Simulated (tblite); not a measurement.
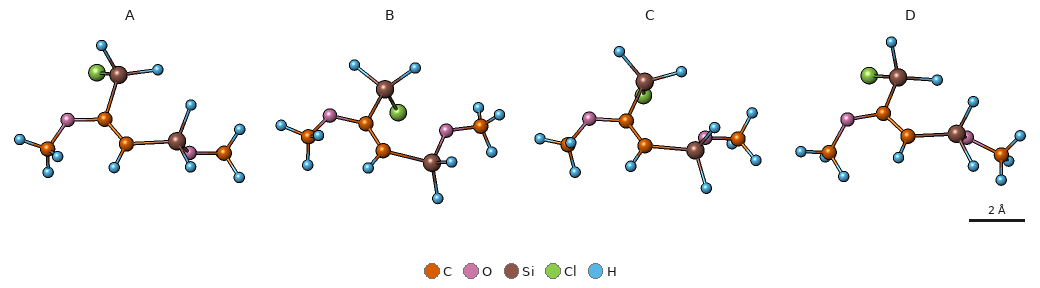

4 geometries from one relaxation of C4H11ClO2Si2, in shuffled order. Style: ball-and-stick. Shown at a tilt.

These are results of GFN2-xTB geometry optimisation, gas phase (tblite 0.8.0), not measurements. 

> Put them in the order of the run, from the start to the converged end.

D, A, C, B. They are steps 0, 58, 137, 229, at +30.3 kcal/mol, +3.72 kcal/mol, +1.54 kcal/mol relative to the last. The largest moves after the best rigid fit, 2.31 Å, are those of Cl and H atoms. Largest moves by element: H 2.31 Å, Cl 2.30 Å, Si 1.08 Å, C 1.06 Å, O 0.69 Å. Near-neighbour distances that change, for instance: Si–Si 3.258 → 3.621 Å, O–Si 1.720 → 1.626 Å, Cl–Si 2.087 → 2.012 Å, C–Si 1.826 → 1.900 Å. Bond angles that change, for instance: C–O–Si 104.6° → 128.3°, O–C–Si 124.5° → 106.3°, O–Si–C 113.2° → 101.5°. Among other motions, groups turn about C–Si by about 60°, C–O by about 60°, C–Si by about 60°. Over 229 geometry steps the energy falls by 30.3 kcal/mol. Cost: 10 s on 1 thread of Intel(R) Xeon(R) Processor @ 2.50GHz (shared host).
